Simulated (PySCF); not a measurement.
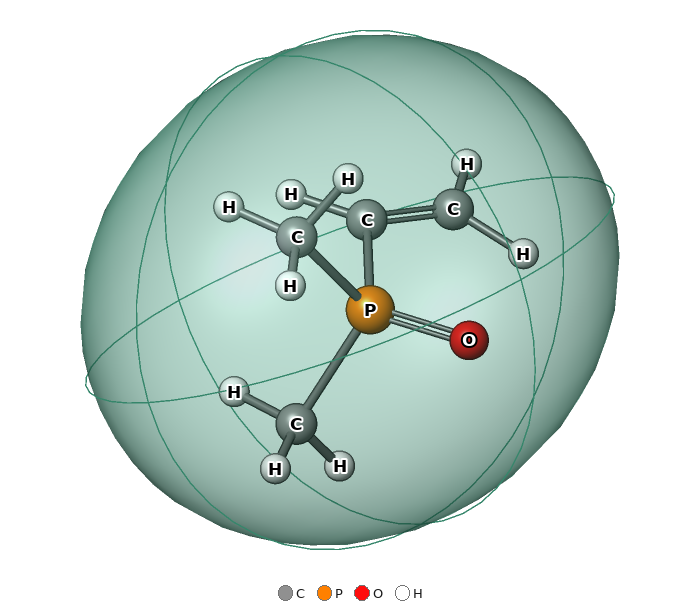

The ellipsoid shows the static dipole polarisability: its half-axes are proportional to the principal values. Geometry: a distorted geometry made from a computed GFN2-xTB structure, not a minimum. Level of theory: B3LYP/def2-SVPD (PySCF 2.14.0).

Question: Give the principal values, the mean and the anisotropy.

Answer: Principal values 71.2, 74.2, 92.2 bohr³; mean 79.2 bohr³ (11.74 Å³); anisotropy 19.7 bohr³, so the longest axis is 1.30 times the shortest.

Cost: the TDDFT B3LYP/def2-SVPD run behind this (15 atoms in its input) took 84 s of wall time on one thread (processor not recorded).
